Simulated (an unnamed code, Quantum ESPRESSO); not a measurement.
# GaP (111), zinc blende: a film clamped to its substrate

A thin film takes the in-plane lattice of its substrate and is free along the normal. How do the free axis and the stress follow the misfit? The strained cell has c along the film normal; unstrained it is a = 3.8463 Å, b = 3.8463 Å, c = 9.4216 Å, α = 90.00°, β = 90.00°, γ = 120.00°, with 6 atoms.

Calculated with Quantum ESPRESSO 7.5, PBEsol, PseudoDojo 0.4.1 norm-conserving potentials, cutoff 1170 eV, Fermi–Dirac smearing 0.02 eV, k-mesh 8×8×3, no spin polarisation, no spin-orbit coupling.

Relaxed positions at 0 %:

```csv
atom,x,y,z
Ga,0.0000,0.0000,0.0000
Ga,0.3333,0.6667,0.3333
Ga,0.6667,0.3333,0.6667
P,0.0000,0.0000,0.7500
P,0.3333,0.6667,0.0833
P,0.6667,0.3333,0.4167
```

| ε∥ (%) | a (Å) | c (Å) | ε⊥ (%) | σ (GPa, tension positive) |
| --- | --- | --- | --- | --- |
| −3 | 3.7309 | 9.5585 | 1.453 | −6.54 |
| −2 | 3.7694 | 9.5108 | 0.947 | −4.22 |
| −1 | 3.8079 | 9.4648 | 0.458 | −2.05 |
| 0 | 3.8463 | 9.4216 | 0.000 | −0.01 |
| 2 | 3.9233 | 9.3374 | −0.893 | 3.61 |
| 3 | 3.9617 | 9.2984 | −1.308 | 5.20 |

**Question.** Fit both responses and give the free strain and the stress at +1 %, a row left out above.

Least squares with y = y0 + y1 ε + y2 ε² (ε in %) gives ε⊥ = −0.006 + (−0.4599) ε + (0.0086) ε² and σ = −0.01 + (1.957) ε + (−0.073) ε² GPa. The linear terms put the ratio of free to applied strain at −0.460 and the biaxial modulus at 196 GPa.

At +1 % the free strain comes out as −0.457 %. The run itself gives −0.462 %, so the estimate misses by 0.005 %; the fitted rows themselves lie up to 0.006 % off the law.

The stress comes out as 1.87 GPa. The run itself gives 1.87 GPa, so the estimate misses by 0.00 GPa, a rounding's worth.

The negative ε² term means that the crystal stiffens in compression and softens in tension.

The same fit over all rows at other levels or in other programs gives the strain ratio = −0.461 with PBEsol (Quantum ESPRESSO, GBRV) and −0.458 with PBEsol (unnamed code).

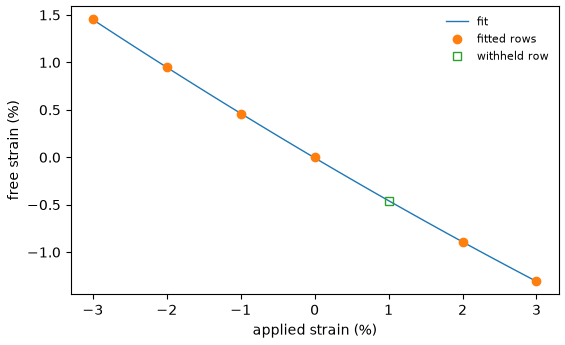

The fitted law, the rows behind it and the withheld row.

Measured cost of this study's runs, whether or not they are used above (PBEsol, GaP), on shared hosts:

| program | run | atoms | k-mesh | cutoff | hardware | runs | wall time |
| --- | --- | --- | --- | --- | --- | --- | --- |
| unnamed code | cell relaxation | 2 | 9×9×9 | 600 eV | 8 threads of Arm Neoverse N1 | 1 | 3.7 s |
| unnamed code | cell relaxation and bands | 6 | 8×8×3 | 600 eV | 8 threads of Arm Neoverse N1 | 7 | 19 to 30 s each |

[Logs are printed without paths, hosts, clocks, repeated set-up lines and the standing remarks that a program may print on its own settings, such as how far it seeks lower states.]
